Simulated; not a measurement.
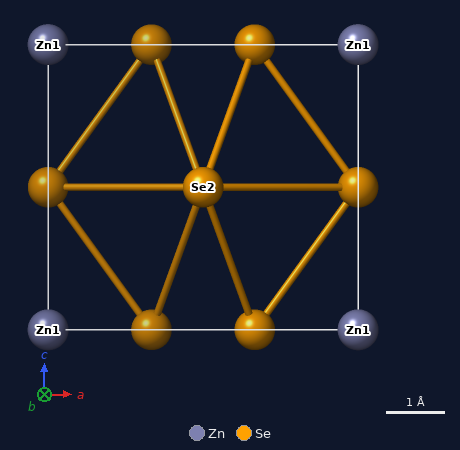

Starting structure of solid ZnSe₅ (a generated structure, set up in P6/mmm) (coarse preliminary run). A ball-and-stick model of the cell of the calculation, seen along the b axis.

Theory: DFT PBE, scalar-relativistic, plane waves, PAW.

The input:
```yaml
crystal:
  lattice:
    - [6.19404233, 0.0, 0.0]
    - [-3.09702117, 5.36419801, 0.0]
    - [0.0, 0.0, 4.9348841]
  atoms:
    - { symbol: Zn, position: [0.0, 0.0, 0.0] }
    - { symbol: Se, position: [0.5, 0.0, 0.5] }
    - { symbol: Se, position: [0.5, 0.5, 0.5] }
    - { symbol: Se, position: [0.0, 0.5, 0.5] }
    - { symbol: Se, position: [0.33333333, 0.66666667, 0.0] }
    - { symbol: Se, position: [0.66666667, 0.33333333, 0.0] }
basis:
  ecutwfc: 420
kpoints:
  mp_grid: { grid: [3, 3, 4] }
hamiltonian:
  xc: pbe
scf:
  occupations: { method: gaussian, width: 0.1 }
  lower_state_search: "off"
output:
  forces: true
  stress: true
  eigenvalues: true
relax:
  adjacent_minimum: "off"
  f_tol: 0.04
  max_steps: 70
  cell: { stress_tol: 0.4 }
```

Command:
```bash
dft run input.yaml --threads 1 --pin off --max-ram 2560MiB --backend cpu --events-out ev --progress --plain --runs-dir out
```

> Predict the outcome.

Over 11 accepted moves (14 points after the start) the energy falls by 1.388 eV per cell of the calculation. All forces vanish by symmetry, so only the cell relaxes. The pressure goes from −5.77 to 0.06 GPa. The line search rejected the trial step at point 9 of the run, counted from 0. The SCF was repeated twice at an unchanged geometry on a basis and grid sized afresh for the cell, which shifted the energy by 27.4 meV per cell of the calculation at most. No atom moves by more than 0.005 Å relative to the cell. Cell: a = b 6.194 → 7.268 Å (+17.3 %), c 4.935 → 3.527 Å (−28.5 %). Volume −1.6 %. Among the contacts that change: Se2–Se3 3.097 → 3.634 Å, Se2–Se5 3.047 → 2.741 Å. The space group stays P6/mmm (No. 191).

Final geometry:

```
Zn Se
1.0
     7.26822    0.00000    0.00000
    -3.63411    6.29446    0.00000
     0.00000    0.00000    3.52745
Zn Se
1 5
Cartesian
  7.2682 0.0000 0.0000
  3.6341 0.0000 1.7637
  1.8171 3.1472 1.7637
  -1.8171 3.1472 1.7637
  0.0000 4.1963 0.0000
  3.6341 2.0982 0.0000
```

After the run, drawn alike:

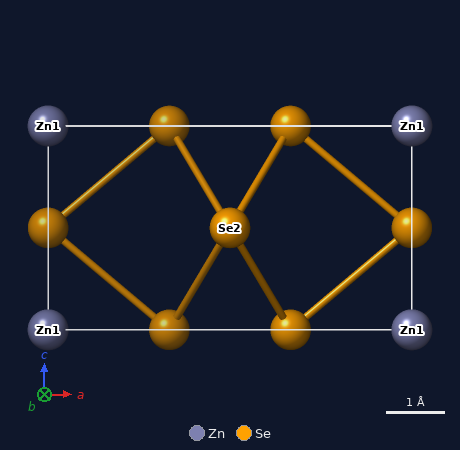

A run of the PBE cell relaxation behind this (6 atoms in its input) took 1.8 min of wall time on one thread of Arm Neoverse V1, with a peak memory of 0.45 GiB. The host was shared, so the time is rough. The program was a development build.
